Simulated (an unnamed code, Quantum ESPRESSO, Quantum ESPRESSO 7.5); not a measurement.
# honeycomb InP, 1 layer in an electric field

How does honeycomb InP, 1 layer respond to a gate-like field without added charge?

Main program and level: Quantum ESPRESSO 7.5; plane-wave DFT, RPBE, GBRV ultrasoft pseudopotentials made under PBE (geometry and cross-check by the unnamed code with PAW datasets; geometry under PBE).

**1. Starting point**

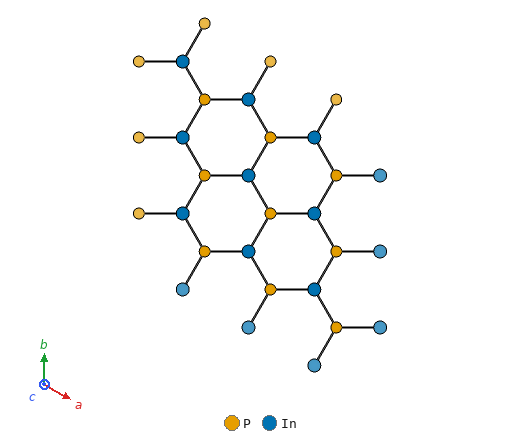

Start, viewed from above; phosphorus orange, indium blue. 3×3×1 cells are drawn. Some periodic images of atoms are drawn too.

The cell holds 2 atoms: 1 P and 1 In. Its edges and angles: a = 4.250 Å, b = 4.250 Å, c = 17.500 Å, α = 90.0°, β = 90.0°, γ = 120.0°. It derives from InP. Vacuum lies along c.

This sheet is a model structure: its symmetry is held, and its stability is not tested here.

**2. Geometry from the unnamed code**

A relaxation in the unnamed code fixes the structure of this slab for the runs on it.

input.yaml

```yaml
crystal:
  lattice:
    - [4.25, 0.0, 0.0]
    - [-2.125, 3.6806079661, 0.0]
    - [0.0, 0.0, 17.5]
  atoms:
    - { symbol: P, position: [0.6666666667, 0.3333333333, 0.4857142857] }
    - { symbol: In, position: [0.3333333333, 0.6666666667, 0.5142857143] }
kpoints:
  mp_grid: { grid: [6, 6, 1] }
hamiltonian:
  xc: pbe
scf:
  occupations: { method: fermi_dirac, width: 0.05 }
  convergence: { dr2_threshold: 1.0e-08 }
efield:
  axis: 3
  dipole_correction: true
  ramp_position: 0.97
  ramp_width: 0.04
relax:
  f_tol: 0.01
  cell: { fix: [c, alpha, beta] }
output:
  write_potential: true
  write_density: true
  volumetric_format: npy
```

Started as:

```sh
$ dft run input.yaml --threads 2 --pin off --max-ram 4096MiB --backend cpu --events-out ev --progress --plain --runs-dir out
```

Numbers of over 12 decimals in the logs are rounded to 6 here.

Log:

```text
Warning: relax.cell: scf.convergence.dr2_threshold = 1e-8 eV is looser than the 2e-10 eV advised for a relaxation that steers and ends on the stress (1e-10 eV for each atom of the cell: 2). What an SCF threshold leaves in a stress goes as its square root, and in the free energy as the threshold itself, and one threshold admits the most on a small cell: [figures from the program's tests cut] Set scf.convergence.dr2_threshold to 2e-10 eV or tighter. The threshold is an SCF's pass mark: one that does not reach it within its budget of iterations ends unconverged, or closes short of it on a stop that the run arms, and scf.convergence.dr2_threshold's page says what that costs each kind of run
Engine: dft, aarch64-unknown-linux-gnu
Pseudopotentials: kind: paw
Pseudopotential: P, paw, valence charge 5, recommended cutoff 420 eV (normal), P.paw
Pseudopotential: In, paw, valence charge 13, recommended cutoff 420 eV (normal), In.paw
Functional definition: PBE
  parameter kappa = 0.804
  parameter beta = 0.066725
  exchange = pbe_x(kappa = kappa, mu = beta*pi^2/3)
  correlation = pbe_c(beta = beta)
Crystal: 2 atoms, lattice volume = 273.745 Å³
Basis set: ecut = 420 eV, 5333 PW (Γ), exchange–correlation on 60×60×240 points (8 copies of the dense FFT grid, shifted against one another)
Bands: 13, of which v1, the nominal top of the filled ones, is band 9 counted from 1 (8 counted from 0)
Symmetry: 6 space group operations
Space group: P3m1 (ITA 156), of the structure as read, at distance tolerance 6.5e-5 Å
k-points: 7 of 36 (time reversal used)
Non-local potential: P, projectors of the file, l = 0: 2, l = 1: 2, l = 2: 2
Non-local potential: In, projectors of the file, l = 0: 2, l = 1: 2, l = 2: 2, l = 3: 2
PAW form: soft (Blöchl's): semilocal exchange-correlation on the pseudo side does not see the compensation charge
PAW one-centre angular grid: P, 110 points (default); XC on 64 Gauss nodes
PAW one-centre angular grid: In, 590 points (default); XC on 64 Gauss nodes
Initial density: superposition of atomic densities (neutral atoms: chi_scale 0, normalization atom), corrected by the library's trained network
Initial wavefunctions: pseudopotential atomic-orbital guess
Functional: x = pbe(κ = 0.804, μ = 0.219515), c = pbe(β = 0.066725)
SCF iter   1: F=—  HF=-6353.123460 eV  |F-HF|=—  |Δ(HF+E_count)|=         —  Δρ=1.80e-3  dr2=1.49e-2  ethr=1.77e-3  p=0.077 e·Å  D=5.06e-2 V/Å  ΔV_dip=-0.89 eV  dr2_dipole=3.30e-5  V_vac-E_F(+/−)=4.22/5.11 eV  ⟨swp⟩=7.6  Hψ=683  notcnv=0
efield: sawtooth ramp at fractional position 0.9700 (set: `efield.ramp_position`, or a place that a band, a saddle search or an elastic batch's reference lends), width 0.0400; the density the first Hamiltonian is built on has a dipole p = 0.077 e·Å; the dipole correction subtracts the counter field D = 5.06e-2 V/Å, which shifts the + side's vacuum level by -0.89 eV against the − side's; the planar-averaged density in the ramp window peaks in size at 8.6e-6 e/Å³
preconditioner: auto → none  [insulator: Δε(μ)=0.883 eV  Ē_g=13.785 eV  σ=0.050 eV  W_gap=1.00  n_scr=14 (ndim 8)  ℏωp=9.5 eV  f_vac=0.721  D(μ)=0.00/eV (n_scr^D=0)  ε∞_Penn≈1.5]
SCF iter   2: F=—  HF=-6353.123916 eV  |F-HF|=—  |Δ(HF+E_count)|=   4.56e-4  Δρ=6.42e-4  dr2=1.57e-3  ethr=8.28e-5  p=0.082 e·Å  D=5.39e-2 V/Å  ΔV_dip=-0.94 eV  dr2_dipole=2.58e-5  V_vac-E_F(+/−)=4.21/5.15 eV  ⟨swp⟩=2.7  Hψ=238  notcnv=0
SCF iter   3: F=—  HF=-6353.124904 eV  |F-HF|=—  |Δ(HF+E_count)|=   9.88e-4  Δρ=3.12e-4  dr2=6.39e-4  ethr=8.70e-6  p=0.086 e·Å  D=5.71e-2 V/Å  ΔV_dip=-1.00 eV  dr2_dipole=4.45e-5  V_vac-E_F(+/−)=4.16/5.16 eV  ⟨swp⟩=3.0  Hψ=196  notcnv=0
SCF iter   4: F=—  HF=-6353.125275 eV  |F-HF|=—  |Δ(HF+E_count)|=   3.71e-4  Δρ=2.25e-4  dr2=7.22e-4  ethr=3.55e-6  p=0.081 e·Å  D=5.34e-2 V/Å  ΔV_dip=-0.93 eV  dr2_dipole=1.38e-4  V_vac-E_F(+/−)=4.20/5.13 eV  ⟨swp⟩=2.3  Hψ=175  notcnv=0
SCF iter   5: F=—  HF=-6353.125181 eV  |F-HF|=—  |Δ(HF+E_count)|=   9.43e-5  Δρ=6.48e-5  dr2=2.15e-5  ethr=3.55e-6  p=0.085 e·Å  D=5.60e-2 V/Å  ΔV_dip=-0.98 eV  dr2_dipole=2.15e-6  V_vac-E_F(+/−)=4.17/5.15 eV  ⟨swp⟩=2.0  Hψ=104  notcnv=0
SCF iter   6: F=—  HF=-6353.125199 eV  |F-HF|=—  |Δ(HF+E_count)|=   1.80e-5  Δρ=1.87e-5  dr2=9.11e-7  ethr=1.20e-7  p=0.085 e·Å  D=5.64e-2 V/Å  ΔV_dip=-0.99 eV  dr2_dipole=4.02e-8  V_vac-E_F(+/−)=4.17/5.15 eV  ⟨swp⟩=3.0  Hψ=158  notcnv=0
SCF iter   7: F=—  HF=-6353.125140 eV  |F-HF|=—  |Δ(HF+E_count)|=   5.85e-5  Δρ=3.69e-6  dr2=3.24e-8  ethr=5.06e-9  p=0.085 e·Å  D=5.64e-2 V/Å  ΔV_dip=-0.99 eV  dr2_dipole=2.25e-10  V_vac-E_F(+/−)=4.17/5.15 eV  ⟨swp⟩=2.3  Hψ=125  notcnv=0
SCF iter   8: F=-6353.125140 eV  HF=-6353.125140 eV  |F-HF|=4.21e-9  |Δ(HF+E_count)|=   4.77e-8  Δρ=7.80e-7  dr2=1.99e-9  ethr=5.56e-11  p=0.085 e·Å  D=5.64e-2 V/Å  ΔV_dip=-0.99 eV  dr2_dipole=1.22e-11  V_vac-E_F(+/−)=4.17/5.15 eV  ⟨swp⟩=9.7  Hψ=567  notcnv=0
SCF 1 converged in 8 iterations: F = -6353.125140 eV  dr2 = 1.99e-9
  greatest PAW one-centre occupation: 0.982 electrons in one spin orbital (limit 2), on the In atom at site 1 (counted from 0), in its partial waves of l = 2
relax step   1: F+E_penalty+E_count = -6353.12514012 eV  Δ(F+E_penalty+E_count) = +0.000e0 eV  max|allowed force component| = 3.930e-2 eV/Å  Δτ_max = 0.0000 Å  P = -0.197 GPa  Ω = 273.745 Å³  fix = [c, alpha, beta]  reactions: c -0.011 GPa  (8 SCF iters, accepted)
Crystal: 2 atoms, lattice volume = 270.808 Å³
Basis set: ecut = 420 eV, 5285 PW (Γ), exchange–correlation on 60×60×240 points (8 copies of the dense FFT grid, shifted against one another)
Initial density: handed on by an earlier stage of this run
Initial wavefunctions: those handed on with the density
iter 1 solved again at ethr=3.97e-6 eV; its pass at ethr=3.10e-3 eV (dr2=7.14e-4 eV) is discarded
SCF iter   1: F=—  HF=-6353.128861 eV  |F-HF|=—  |Δ(HF+E_count)|=         —  Δρ=3.38e-4  dr2=8.00e-4  ethr=3.97e-6  p=0.084 e·Å  D=5.64e-2 V/Å  ΔV_dip=-0.99 eV  dr2_dipole=2.33e-5  V_vac-E_F(+/−)=4.16/5.14 eV  ⟨swp⟩=3.0  Hψ=736  notcnv=0
efield: sawtooth ramp at fractional position 0.9700 (set: `efield.ramp_position`, or a place that a band, a saddle search or an elastic batch's reference lends), width 0.0400; the density the first Hamiltonian is built on has a dipole p = 0.084 e·Å; the dipole correction subtracts the counter field D = 5.64e-2 V/Å, which shifts the + side's vacuum level by -0.99 eV against the − side's; the planar-averaged density in the ramp window peaks in size at 1.1e-7 e/Å³
[...]
SCF iter   1: F=—  HF=-6353.128900 eV  |F-HF|=—  |Δ(HF+E_count)|=         —  Δρ=1.16e-4  dr2=8.22e-5  ethr=3.91e-7  p=0.085 e·Å  D=5.72e-2 V/Å  ΔV_dip=-1.00 eV  dr2_dipole=7.69e-7  V_vac-E_F(+/−)=4.11/5.11 eV  ⟨swp⟩=3.0  Hψ=717  notcnv=0
efield: sawtooth ramp at fractional position 0.9700 (set: `efield.ramp_position`, or a place that a band, a saddle search or an elastic batch's reference lends), width 0.0400; the density the first Hamiltonian is built on has a dipole p = 0.085 e·Å; the dipole correction subtracts the counter field D = 5.72e-2 V/Å, which shifts the + side's vacuum level by -1.00 eV against the − side's; the planar-averaged density in the ramp window peaks in size at 1.1e-7 e/Å³
preconditioner: auto → none  [insulator: Δε(μ)=1.057 eV  Ē_g=13.835 eV  σ=0.050 eV  W_gap=1.00  n_scr=14 (ndim 8)  ℏωp=9.6 eV  f_vac=0.721  D(μ)=0.00/eV (n_scr^D=0)  ε∞_Penn≈1.5]
SCF iter   2: F=—  HF=-6353.128889 eV  |F-HF|=—  |Δ(HF+E_count)|=   1.08e-5  Δρ=6.46e-5  dr2=4.06e-5  ethr=3.91e-7  p=0.086 e·Å  D=5.77e-2 V/Å  ΔV_dip=-1.01 eV  dr2_dipole=6.22e-6  V_vac-E_F(+/−)=4.10/5.11 eV  ⟨swp⟩=3.0  Hψ=164  notcnv=0
SCF iter   3: F=—  HF=-6353.128881 eV  |F-HF|=—  |Δ(HF+E_count)|=   8.14e-6  Δρ=3.01e-5  dr2=8.21e-6  ethr=2.26e-7  p=0.085 e·Å  D=5.69e-2 V/Å  ΔV_dip=-1.00 eV  dr2_dipole=1.29e-6  V_vac-E_F(+/−)=4.11/5.10 eV  ⟨swp⟩=3.0  Hψ=152  notcnv=0
SCF iter   4: F=—  HF=-6353.128817 eV  |F-HF|=—  |Δ(HF+E_count)|=   6.34e-5  Δρ=1.46e-5  dr2=5.14e-7  ethr=4.56e-8  p=0.085 e·Å  D=5.71e-2 V/Å  ΔV_dip=-1.00 eV  dr2_dipole=1.92e-8  V_vac-E_F(+/−)=4.10/5.10 eV  ⟨swp⟩=2.0  Hψ=104  notcnv=0
SCF iter   5: F=—  HF=-6353.128817 eV  |F-HF|=—  |Δ(HF+E_count)|=   9.54e-8  Δρ=4.12e-6  dr2=3.81e-8  ethr=2.85e-9  p=0.085 e·Å  D=5.71e-2 V/Å  ΔV_dip=-1.00 eV  dr2_dipole=1.99e-9  V_vac-E_F(+/−)=4.10/5.10 eV  ⟨swp⟩=2.0  Hψ=115  notcnv=0
SCF iter   6: F=-6353.128817 eV  HF=-6353.128817 eV  |F-HF|=1.01e-9  |Δ(HF+E_count)|=   1.77e-8  Δρ=6.19e-7  dr2=7.42e-10  ethr=5.56e-11  p=0.085 e·Å  D=5.71e-2 V/Å  ΔV_dip=-1.00 eV  dr2_dipole=1.09e-11  V_vac-E_F(+/−)=4.10/5.10 eV  ⟨swp⟩=9.4  Hψ=582  notcnv=0
SCF 3 converged in 6 iterations: F = -6353.128817 eV  dr2 = 7.42e-10
relax step   3: F+E_penalty+E_count = -6353.12881730 eV  Δ(F+E_penalty+E_count) = -2.405e-4 eV  max|allowed force component| = 1.032e-3 eV/Å  Δτ_max = 0.0013 Å  P = +0.002 GPa  Ω = 269.935 Å³  energy of the carried Pulay correction = +1.588e-4 eV  fix = [c, alpha, beta]  reactions: c +0.000 GPa  (6 SCF iters, accepted)
Initial wavefunctions: pseudopotential atomic-orbital guess (no wavefunctions were taken with the density)
iter 1 solved again at ethr=2.47e-7 eV; its pass at ethr=3.10e-3 eV (dr2=4.45e-5 eV) is discarded
SCF iter   1: F=—  HF=-6353.128703 eV  |F-HF|=—  |Δ(HF+E_count)|=         —  Δρ=1.01e-5  dr2=5.04e-8  ethr=2.47e-7  p=0.085 e·Å  D=5.71e-2 V/Å  ΔV_dip=-1.00 eV  dr2_dipole=5.37e-11  V_vac-E_F(+/−)=4.10/5.10 eV  ⟨swp⟩=4.3  Hψ=983  notcnv=0
efield: sawtooth ramp at fractional position 0.9700 (set: `efield.ramp_position`, or a place that a band, a saddle search or an elastic batch's reference lends), width 0.0400; the density the first Hamiltonian is built on has a dipole p = 0.085 e·Å; the dipole correction subtracts the counter field D = 5.71e-2 V/Å, which shifts the + side's vacuum level by -1.00 eV against the − side's; the planar-averaged density in the ramp window peaks in size at 1.0e-7 e/Å³
preconditioner: auto → none  [insulator: Δε(μ)=1.056 eV  Ē_g=13.834 eV  σ=0.050 eV  W_gap=1.00  n_scr=14 (ndim 8)  ℏωp=9.6 eV  f_vac=0.721  D(μ)=0.00/eV (n_scr^D=0)  ε∞_Penn≈1.5]
SCF iter   2: F=—  HF=-6353.128651 eV  |F-HF|=—  |Δ(HF+E_count)|=   5.18e-5  Δρ=4.44e-6  dr2=1.06e-8  ethr=2.80e-10  p=0.085 e·Å  D=5.71e-2 V/Å  ΔV_dip=-1.00 eV  dr2_dipole=2.24e-10  V_vac-E_F(+/−)=4.10/5.10 eV  ⟨swp⟩=3.1  Hψ=197  notcnv=0
SCF iter   3: F=—  HF=-6353.128651 eV  |F-HF|=—  |Δ(HF+E_count)|=   1.69e-8  Δρ=1.39e-6  dr2=1.05e-8  ethr=5.56e-11  p=0.085 e·Å  D=5.71e-2 V/Å  ΔV_dip=-1.00 eV  dr2_dipole=1.92e-9  V_vac-E_F(+/−)=4.10/5.10 eV  ⟨swp⟩=12.3  Hψ=713  notcnv=0
SCF iter   4: F=-6353.128651 eV  HF=-6353.128651 eV  |F-HF|=3.15e-9  |Δ(HF+E_count)|=  6.23e-10  Δρ=7.65e-7  dr2=3.47e-9  ethr=5.56e-11  p=0.085 e·Å  D=5.71e-2 V/Å  ΔV_dip=-1.00 eV  dr2_dipole=6.15e-10  V_vac-E_F(+/−)=4.10/5.10 eV  ⟨swp⟩=6.9  Hψ=574  notcnv=0
SCF 4 converged in 4 iterations: F = -6353.128651 eV  dr2 = 3.47e-9
relax step   4: F+E_penalty+E_count = -6353.12865103 eV  Δ(F+E_penalty+E_count) = +1.663e-4 eV  max|allowed force component| = 9.969e-4 eV/Å  Δτ_max = 0.0000 Å  P = +0.002 GPa  Ω = 269.935 Å³  fix = [c, alpha, beta]  reactions: c -0.000 GPa  stress off target by 3.04e-3 GPa on what of the cell is left free  SCF on the basis re-selected at this cell (its energy is not comparable with the rows above)  (4 SCF iters)
basis re-selected at this cell: Δ(F+E_penalty+E_count) = +1.663e-4 eV, ΔP = -0.000 GPa vs the last step (what re-selecting the basis moved, of the pressure what is left beyond the Pulay correction that the steps carried, after the strain that the cell walked since its last selection, with what the two solves' SCF thresholds leave and, on support functions, any second-order correction that the steps lacked; it is no m [...]
SCF converged after 4 iterations
Free energy (F): -6353.128651 eV
Harris-Foulkes:  -6353.128651 eV  (|F-HF|=3.15e-9)
Internal energy: -6353.128649 eV  (E = F + TS)
E sigma→0 (E₀):  -6353.128650 eV
Entropy (-TS):   -0.000002 eV (-0.001 meV/atom)
Fermi energy:    -2.416164 eV
Dipole field:    D = 0.057100 V/Å  (p = 0.085179 e·Å, saw-weighted, corrected)
Work function:   Φ+ = 4.1043 eV   Φ− = 5.1035 eV
Levels:          The Fermi level and band energies are counted from a zero that moves with the ramp; work functions are not
--- Per-component energies (eV) ---
  E_band       = -223.758219
  E_kinetic    = 310.683214
  E_local      = -5675.075896  (includes V_loc(G=0)·N_el)
  E_nonlocal   = 400.988776
  E_hartree    = 2604.265520
  E_xc         = -275.255851
  E_vxc        = -157.883844  (∫ρ·V_xc dr)
  E_paw        = -4724.144938  (= ΣΔE_a)
  E_vpaw       = -310.712384  (= ΣTr[D̂ρ^β])
  E_aug_tail   = 0.000029  (compensation charges beyond the density's cutoff)
  E_efield     = 0.002432  (sawtooth field / dipole correction)
  E_vefield    = -0.288714  (∫n·V_field dr)
  E_ewald      = 1005.408065
  E_smearing   = -0.000002  (= −TS)
  E_closure    = 0.000000  (closes the sum)
  Σ components = -6353.128651   (vs F -6353.128651, Δ=0.00e0)
--- Forces (eV/Å), atoms counted from 1 ---
  atom   1  P     -0.00000000    -0.00000000     0.00101131
  atom   2  In     0.00000000     0.00000000    -0.00098256
  max |Σ_I F_I| component: 2.87e-5 eV/Å
--- Stress (GPa, compression-positive) ---
        0.003043       0.000000       0.000000
        0.000000       0.003043      -0.000000
        0.000000      -0.000000      -0.000338
  P = ⅓ Tr σ = 0.0019 GPa (0.019 kbar)
--- Band table (eV; the first three rows and the last of 7) ---
  k-point 0: bands = [... 5 lower, -13.0218, -4.9142, -3.1654, -3.1654, -1.9061, 0.5726, 1.9880, 1.9880]
  k-point 1: bands = [... 5 lower, -12.7918, -5.3474, -4.2503, -3.5679, -0.7175, 0.7381, 1.8405, 2.3109]
  k-point 2: bands = [... 5 lower, -12.1911, -7.1714, -4.1920, -3.7835, -0.6346, 0.2580, 2.3595, 3.2335]
  k-point 6: bands = [... 5 lower, -11.5107, -8.0978, -5.8069, -2.9623, -0.8226, 2.4483, 2.4490, 3.8035]
--- Relaxed structure (3 steps of the walk, 3 accepted, 1 SCFs on fresh bases) ---
  F+E_penalty+E_count = -6353.12865103 eV   max|allowed force component| = 9.969e-4 eV/Å   (the final SCF, on the basis selected at the relaxed cell)
  cell:  # Å, volume = 269.9355 Å³
    - [4.220323, 0.0, 0]
    - [-2.110161, 3.654907, 0]
    - [0, 0, 17.5]
  atoms:
    - { symbol: P, position: [0.666667, 0.333333, 0.485775] }
    - { symbol: In, position: [0.333333, 0.666667, 0.514225] }
```

The job ended after 5.5 s (2 threads of Arm Neoverse V1, shared host; peak memory 0.42 GiB; 11 s of CPU time).

Relaxation path:

```csv
step,energy less that of the first step (eV),largest force component (eV/Å),pressure (GPa),volume (Å³)
1,0.0000,0.0393,-0.20,273.75
2,-0.0034,0.0137,-0.05,270.81
3,-0.0037,0.0010,0.00,269.94
4*,-0.0035,0.0010,0.00,269.94
```

Relaxation steps marked * repeat the geometry before them on a plane-wave basis chosen anew for their cell, so energy and pressure can jump there.

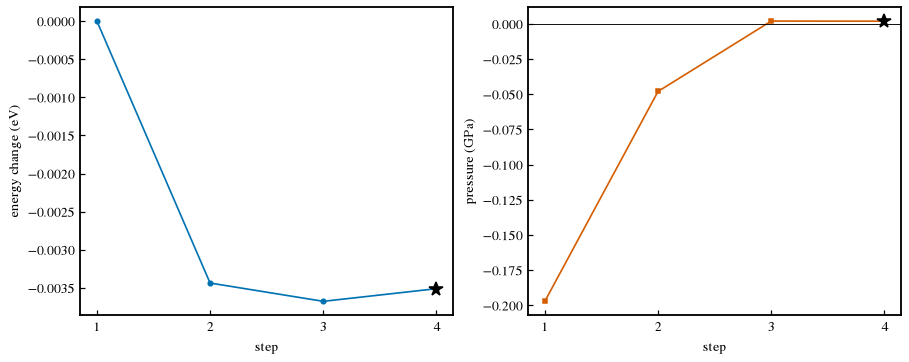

Energy and pressure along the relaxation. Stars mark steps on a basis chosen anew.

```csv
cell as run,before,after,change
a (Å),4.250,4.220,-0.7 %
b (Å),4.250,4.220,-0.7 %
```

The relaxed structure:

```xyz
2
Lattice="4.2203 0.0000 0.0000 -2.1102 3.6549 0.0000 0.0000 0.0000 17.5000" Properties=species:S:1:pos:R:3
P     2.1102    1.2183    8.5011
In    0.0000    2.4366    8.9989
```

Numbers from this step:

| Property | Result |
| --- | --- |
| free energy | -6353.1287 eV |
| Fermi energy | -2.416 eV |
| gap by band count | 1.056 eV |
| symmetry operations | 6 |
| dipole along the normal | 0.08518 e·Å |
| vacuum level at the upper face over a Fermi level inside the gap | 4.104 eV |
| vacuum level at the lower face over a Fermi level inside the gap | 5.104 eV |

(Continued in part 2 of 6.)

[Logs are printed without paths, hosts, clocks, repeated set-up lines and the standing remarks that a program may print on its own settings, such as how far it seeks lower states.]

[Hosts, paths, dates, database ids (printed as entryN), source tags and the programs' standing remarks are cut or masked in the printed files.]

[Maps of the electrostatic potential energy from the unnamed code leave out the sawtooth potential of an applied field or a dipole correction, so their vacuum need not be flat; planar profiles and work functions include it.]
